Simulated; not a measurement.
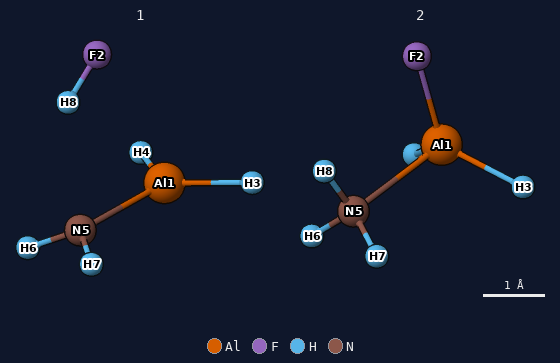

Two geometries of AlNH5F, drawn at one scale. One is the start of a relaxation, the other its converged end. Style: ball-and-stick. Shown from a free direction.

Method: RKS PBE0-D4/6-31G*. (no spin polarisation; force threshold 0.03 eV/Å; at most 50 steps)

Which of the two is the end point?

Answer. Structure 2 is the relaxed one. The run was meant to prepare an end point of a later path (reaction) calculation, from a guessed geometry; whether the relaxed structure still is that end point isn't judged here. The largest move after the best rigid fit is that of H8, 1.20 Å. Largest moves by element: H 1.20 Å, F 0.93 Å, Al 0.67 Å, N 0.39 Å. Some distances before and after: F2–H8 0.935 → 2.581 Å, N5–H8 2.248 → 1.019 Å, Al1–F2 2.879 → 1.681 Å, Al1–N5 1.877 → 2.070 Å. New bonds form, among them: Al1–F2 (2.88 → 1.68 Å), N5–H8 (2.25 → 1.02 Å). Bonds break, among them: F2–H8 (0.93 → 2.58 Å). Bond angles that change, for instance: H3–Al1–N5 117.3° → 101.4°, H4–Al1–N5 115.8° → 101.5°, Al1–N5–H6 121.5° → 113.1°. Over 13 accepted moves (15 points after the start) the energy falls by 221.5 kJ/mol. The largest force component goes from 1.3 to 0.0025 eV/Å. The line search rejected the trial steps at points 6, 13 of the run, counted from 0.

Limits of the set-up: the start holds two separate molecules, 2.2 Å apart at their closest, whose relative position is a soft coordinate.

The PBE0-D4/6-31G* relaxation behind this (8 atoms in its input) took 14 s of wall time on one thread of AMD EPYC 9R45 (Zen 5), with a peak memory of 0.15 GiB. The command was `dft run input.yaml --threads 1 --pin off --max-ram 2048MiB --backend cpu --events-out ev --progress --plain --runs-dir out`. The host was shared, and the program was a development build.
